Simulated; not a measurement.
# Calculations on GaAlNH₇O

**1. Relaxation**

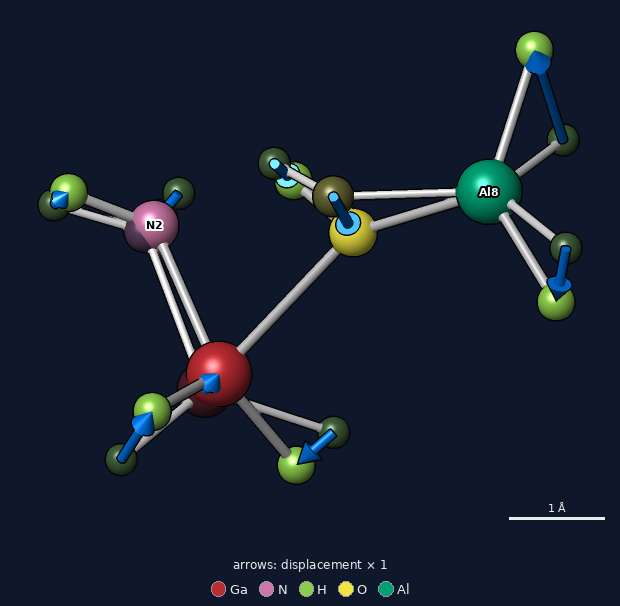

A relaxation of GaAlNH₇O. The starting structure is drawn faded, the final one solid; blue arrows show the displacements, at their true length. The two geometries are superimposed by the best rigid fit.

A ball-and-stick model, seen at a tilt.

The run was meant to prepare an end point of a later path (reaction) calculation, from a guessed geometry; whether the relaxed structure still is that end point isn't judged here.

The calculation used RKS B3LYP-D4/def2-SVP.

The input:
```yaml
crystal:
  periodic: [false, false, false]
  atoms:
    - { symbol: Ga, position_ang: [0.24176, -0.126485, 0.10649] }
    - { symbol: "N", position_ang: [0.035859, -0.368558, 1.979108] }
    - { symbol: H, position_ang: [-0.800132, -0.802787, 2.361928] }
    - { symbol: H, position_ang: [0.840981, -0.564629, 2.568508] }
    - { symbol: H, position_ang: [1.689391, 0.119908, -0.420508] }
    - { symbol: H, position_ang: [-1.093975, -0.203787, -0.708962] }
    - { symbol: O, position_ang: [-0.482639, 2.559775, 1.178036] }
    - { symbol: Al, position_ang: [-1.944575, 3.251812, 0.606202] }
    - { symbol: H, position_ang: [-3.344108, 2.653291, 1.054591] }
    - { symbol: H, position_ang: [-1.769197, 4.423417, -0.440775] }
    - { symbol: H, position_ang: [-0.404163, 1.837744, 1.846582] }
basis:
  gaussian: { orbitals: def2-SVP }
hamiltonian:
  xc: b3lyp
  dispersion: d4
relax:
  f_tol: 0.03
  max_steps: 50
```

Command:
```bash
dft run input.yaml --threads 4 --pin off --max-ram 5120MiB --backend cpu --events-out ev --progress --plain --runs-dir out
```

**Which element moves most?**

Hydrogen: up to 1.63 Å, against 0.98 Å for oxygen.

**What did the optimiser do to the structure, and how much energy did it gain?**

The atom that moves furthest after the best rigid fit is H9 (1.63 Å). Largest moves by element: H 1.63 Å, O 0.98 Å, Ga 0.32 Å, N 0.11 Å, Al 0.09 Å. Near-neighbour distances that change, for instance: Ga1–O7 2.981 → 2.144 Å, Ga1–H11 2.702 → 2.195 Å, O7–H11 0.987 → 1.010 Å, Ga1–N2 1.899 → 1.921 Å. New bonds form, among them: Ga1–O7 (2.98 → 2.14 Å). Bond angles that change, for instance: Al8–O7–H11 126.1° → 131.3°, Ga1–N2–H3 121.0° → 117.3°, H3–N2–H4 110.5° → 107.4°. Over 18 accepted moves (20 points after the start) the energy falls by 35.6 kJ/mol. Largest force component: 1 eV/Å at the start, 0.013 eV/Å at the end. The line search rejected the trial steps at points 3, 19 of the run, counted from 0. The run took 49 s on 4 threads of Arm Neoverse V1, with other jobs on the host, peak memory 0.27 GiB.

Limits of the set-up: the start holds two separate molecules, 2.3 Å apart at their closest, whose relative position is a soft coordinate.

**2. Relaxation**

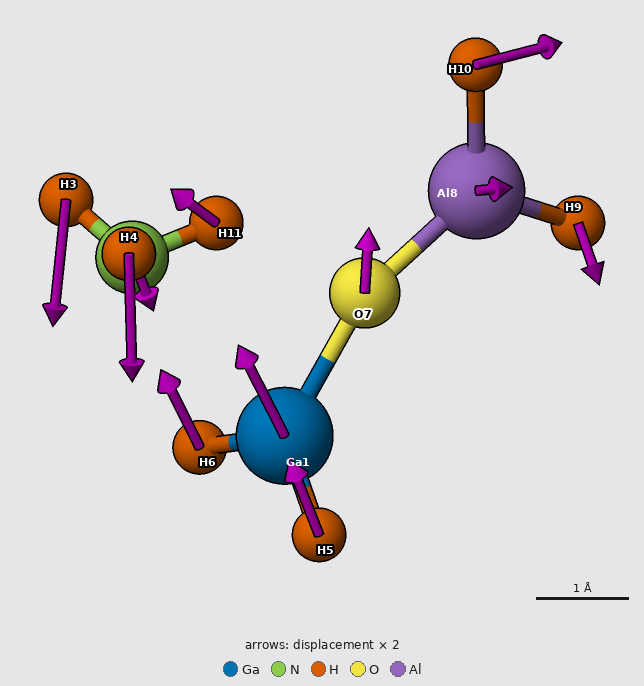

A relaxation of GaAlNH$_{7}$O. The starting structure is drawn; purple arrows show the displacements, magnified 2 times. The two geometries are superimposed by the best rigid fit.

A ball-and-stick model, seen at a tilt.

The run was meant to prepare an end point of a later path (reaction) calculation, from a guessed geometry; whether the relaxed structure still is that end point isn't judged here.

The calculation used an electronic-structure code, RKS B3LYP-D4/def2-SVP.

Input
```yaml
crystal:
  periodic: [false, false, false]
  atoms:
    - { symbol: Ga, position_ang: [-0.242964, 0.185715, -0.494851] }
    - { symbol: "N", position_ang: [0.217683, 0.096315, 2.580576] }
    - { symbol: H, position_ang: [-0.407952, -0.352459, 3.251372] }
    - { symbol: H, position_ang: [1.059653, 0.372782, 3.088215] }
    - { symbol: H, position_ang: [1.231441, 0.344373, -0.997997] }
    - { symbol: H, position_ang: [-1.222089, -1.021748, -0.672279] }
    - { symbol: O, position_ang: [-0.957424, 1.654656, 0.260686] }
    - { symbol: Al, position_ang: [-1.882264, 3.080462, 0.276347] }
    - { symbol: H, position_ang: [-2.618949, 3.571596, -1.040298] }
    - { symbol: H, position_ang: [-1.95693, 3.88675, 1.637717] }
    - { symbol: H, position_ang: [-0.251006, 0.961257, 2.241711] }
basis:
  gaussian: { orbitals: def2-SVP }
hamiltonian:
  xc: b3lyp
  dispersion: d4
relax:
  f_tol: 0.03
  max_steps: 50
```

Command:
```bash
dft run input.yaml --threads 4 --pin off --max-ram 5120MiB --backend cpu --events-out ev --progress --plain --runs-dir out
```

Question: Describe the change and its energy.

Answer: H4 moves most after the best rigid fit: 0.75 Å. By element the largest moves are H 0.75 Å, Ga 0.64 Å, O 0.37 Å, N 0.36 Å, Al 0.22 Å. Among the contacts that change: Ga1–N2 3.111 → 2.155 Å, Ga1–O7 1.800 → 1.837 Å, N2–H11 1.040 → 1.024 Å, Ga1–H6 1.565 → 1.577 Å. New bonds form, among them: Ga1–N2 (3.11 → 2.15 Å). Among the angles between lasting bonds that change: H5–Ga1–H6 129.1° → 124.7°. Over 11 accepted moves (12 points after the start) the energy falls by 0.702 eV. Largest force component: 0.67 eV/Å at the start, 0.0047 eV/Å at the end. The line search rejected the trial step at point 11 of the run, counted from 0. The run took 32 s on 4 threads of Arm Neoverse V1 (shared host), peak memory 0.27 GiB.

Limits of the set-up: the start holds two separate molecules, 2.2 Å apart at their closest, whose relative position is a soft coordinate.

**3. Path**

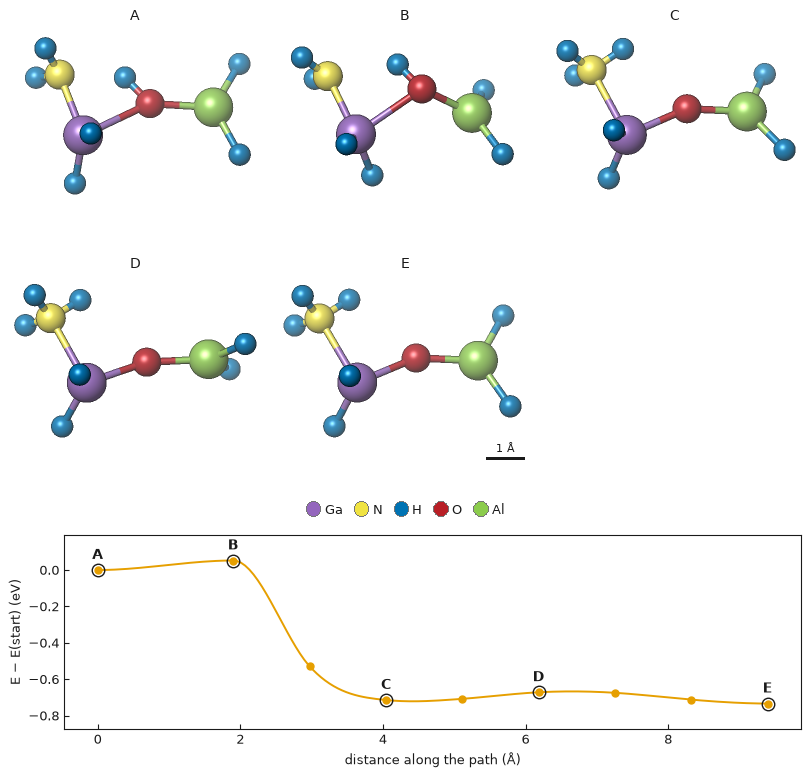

A nudged-elastic-band calculation for GaAlNH7O. Images are numbered from 0 (start) to 8 (end). Frames A to E are images 0, 1, 3, 5, 8. Style: ball-and-stick. Shown at a tilt.

The calculation used RKS B3LYP-D4/def2-SVP. Run with 7 movable images; climbing image; force threshold 0.03 eV/Å; iteration limit 60; starting path through a guess of the saddle point.

Question: Describe the mechanism and the energy profile.

Answer: The path has more than one stage, and so few images may leave a stage unresolved. Breaking: H–O (1.01 → 2.45 Å). Forming: H–N (1.78 → 1.02 Å). The highest point, image 1, lies 0.05 eV above the start and 0.79 eV above the end; the end is at −0.73 eV relative to the start. The band converged in 35 iterations. The largest component of the band force went from 29 to 0.027 eV/Å. The climbing image converged on the top of the path. Its vibrational analysis gives one imaginary mode (91i cm⁻¹), as a transition state must have.

Cost: 8.8 min on 4 threads of Arm Neoverse V1 (shared host), peak memory 0.28 GiB.
